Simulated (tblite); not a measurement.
## Run report: C2H5AlCl, frequency calculation

- system: C2H5AlCl, multiplicity 2, SMILES C[CH2][Al][Cl]
- method: GFN2-xTB harmonic vibrations, gas phase (tblite 0.8.0)

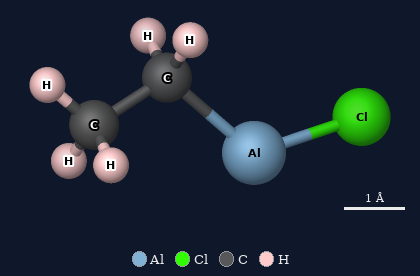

**Figure 1.** The structure as given in the input (ball-and-stick view, seen at a tilt). Sticks mark near contacts.

**Key numbers**

| quantity | value |
| --- | --- |
| outcome | converged |
| total energy | −338.6197 eV |
| zero-point energy | 39.8750 kcal/mol |
| hardware | 1 CPU thread, shared host |
| peak memory | 0.63 GiB |

**Input file**
```
{"job": {"kind": "ir", "xc": "GFN2-xTB", "basis": "xTB"}, "charge": 0, "multiplicity": 2}
Al    -0.161866     0.571314     0.831017
Cl     0.423890     1.381364     2.617567
C     -2.049651     0.687717     0.053712
C     -2.129234    -0.016308    -1.305113
H     -2.781027     0.240218     0.741510
H     -2.354995     1.737612    -0.059836
H     -1.868919    -1.069959    -1.208018
H     -1.434129     0.435027    -2.012577
H     -3.132614     0.048617    -1.726463
```

The first line tells a small driver script what to run in tblite; the rest is the geometry in Å.

Run as:
```bash
OMP_NUM_THREADS=1 python <driver script> task.json out
```

**The program's output**
```
mode    cm-1     km/mol
  1      43.4      0.57
  2      71.6      0.42
  3     165.1      1.65
  4     165.5      5.36
  5     485.3     22.36
  6     498.8     11.44
  7     579.5    115.30
  8     894.3      1.81
  9     958.8     14.00
 10    1036.0      2.92
 11    1198.9      6.41
 12    1210.6      0.38
 13    1404.0      0.53
 14    1448.7      0.21
 15    1497.8      1.20
 16    1498.4      2.86
 17    2860.2     21.27
 18    2878.4     20.66
 19    2991.0     54.28
 20    2998.7     33.01
 21    3007.8     19.87
ZPE 166.836  H(298)-E 186.445  G(298)-E 84.987 kJ/mol  S 340.29 J/(mol K)
```

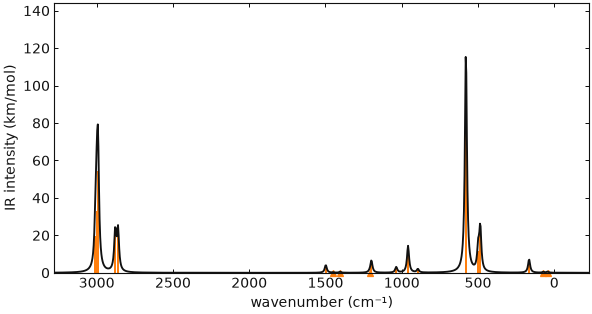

**Figure 2.** Harmonic infrared spectrum, unscaled: sticks (degenerate modes added up, dark ones marked on the axis) with a Lorentzian envelope of 16 cm⁻¹ full width, scaled to the tallest stick. 21 modes from 43 to 3008 cm⁻¹, none imaginary. The strongest line is at 580 cm⁻¹ (115 km/mol).

Run time: the GFN2-xTB harmonic vibrations run behind this (9 atoms in its input) took 0.41 s on one thread of Arm Neoverse N1. The machine was shared with other jobs, which can slow a run.
